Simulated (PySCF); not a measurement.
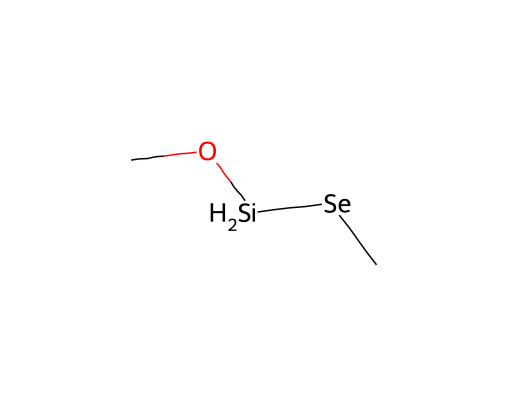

The geometry was computed by an optimisation with GFN2-xTB. No frequency run is at hand to confirm it as a minimum. Level of theory: ωB97X-D/def2-SVPD, gas phase (PySCF 2.14.0). Excitations: vertical, linear response.

Computed properties:

The species is C₂H₈OSeSi (`CO[SiH2][Se]C`).
- dipole moment: 0.89 D
- HOMO energy (Kohn–Sham orbital): −8.27 eV
- LUMO energy (Kohn–Sham orbital): 1.27 eV
- HOMO–LUMO gap: 9.54 eV
- mean static polarisability: 83.1 bohr³
- lowest vertical singlet excitation: 4.79 eV
- its oscillator strength: 0.001
- brightest of the 8 lowest singlets: 7.10 eV
- its oscillator strength: 0.07

The geometry is semi-empirical. Around Se, Si such bond lengths and angles can be off by a tenth of an ångström or more and by several degrees, and values that hang on the shape move with them.

The TDDFT wB97X-D/def2-SVPD run behind this (13 atoms in its input) took 59 s on one thread of AMD EPYC, with a peak memory of 0.82 GiB. The host was shared with other jobs.
